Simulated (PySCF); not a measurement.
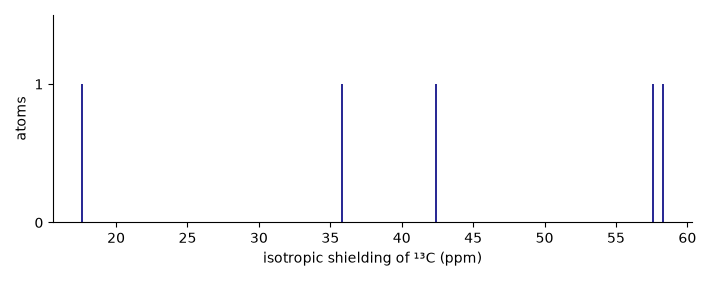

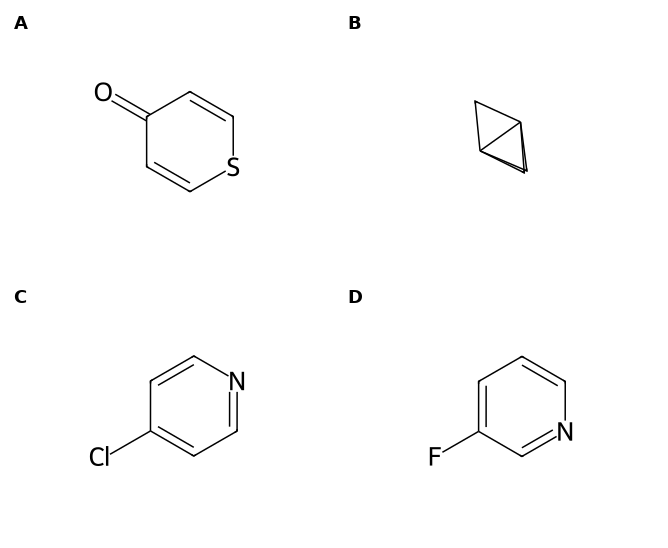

The sticks are computed shieldings of one of the molecules, for one fixed geometry (GFN2-xTB) with near-equal lines merged to their mean. Low shielding means a high chemical shift. Method: GIAO PBE0/pcSseg-1 NMR shielding, non-relativistic, gas phase (PySCF 2.14.0).

Match the spectrum to a structure.

Answer. D, `Fc1cccnc1`. Its 5 C atoms give lines at 17.6, 35.8, 42.4, 57.6, 58.3 ppm.

Run times: 4 timed runs behind this (PBE0/pcSseg-1 NMR shielding; inputs of 11 atoms) needed 7.7 to 15 s of wall time each, on one thread (processor not recorded).
